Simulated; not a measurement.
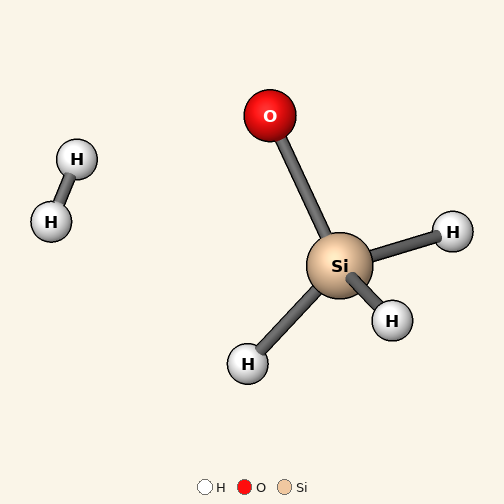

Charge 0, doublet. Sticks follow a distance rule. Harmonic vibrations computed with UKS PBE0-D4/def2-TZVP at a stationary point of the same level.

Is this a minimum or a saddle point?

Answer. A minimum: no imaginary frequency, and the lowest mode lies at 41 cm⁻¹.

How many vibrational modes are there, and where do they lie?

Answer. 15 modes: 41, 44, 131, 151, 262, 547, 552, 843, 886, 899, 984, 2178, 2229, 2232, 4379 cm⁻¹.

Run time: the PBE0-D4/def2-TZVP vibrational analysis behind this (7 atoms in its input) needed 36 s (wall time) on 2 threads of Intel Xeon Platinum 8488C. The host was shared, so the time is rough. The program was a development build.
